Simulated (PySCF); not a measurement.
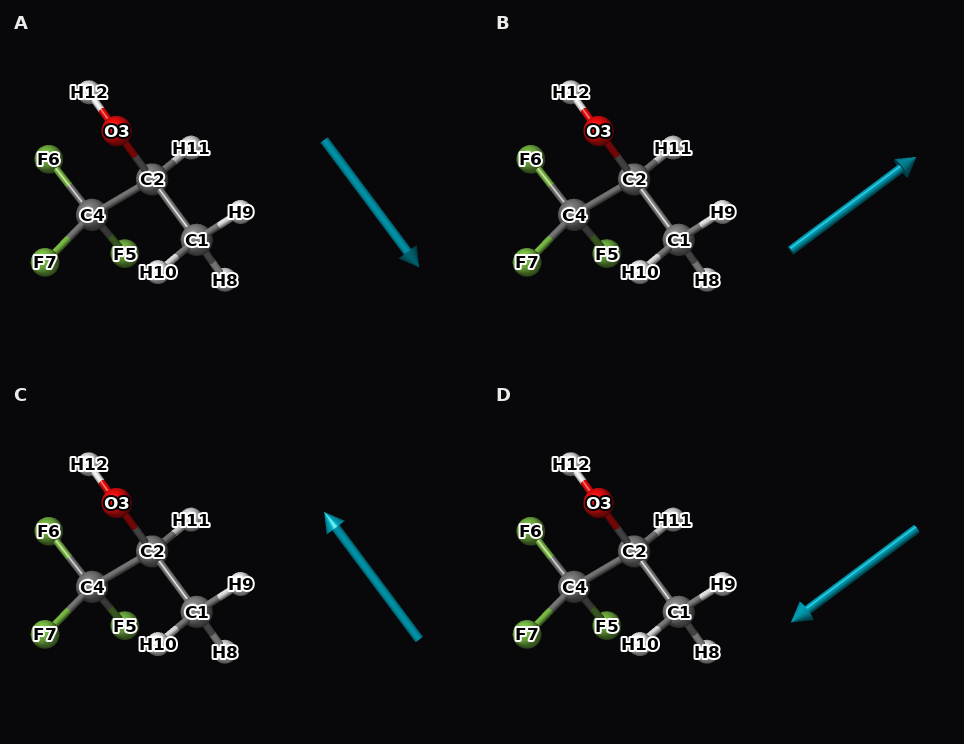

The same molecule four times, each with an arrow. The computed structure is the end point of a PBE0-D3(BJ)/def2-SVP optimisation. No frequency run is at hand to confirm it as a minimum. Method: PBE0/6-31G*, gas phase (PySCF 2.14.0).

> Which arrow points along the dipole moment, from the negative to the positive end?

B. The dipole moment is 1.39 D; it points from the side of F7 to the side of H11 (the outermost atoms at the two ends).

The PBE0/6-31G* NMR shielding run behind this (12 atoms in its input) needed 11 s of wall time on one thread (processor not recorded).
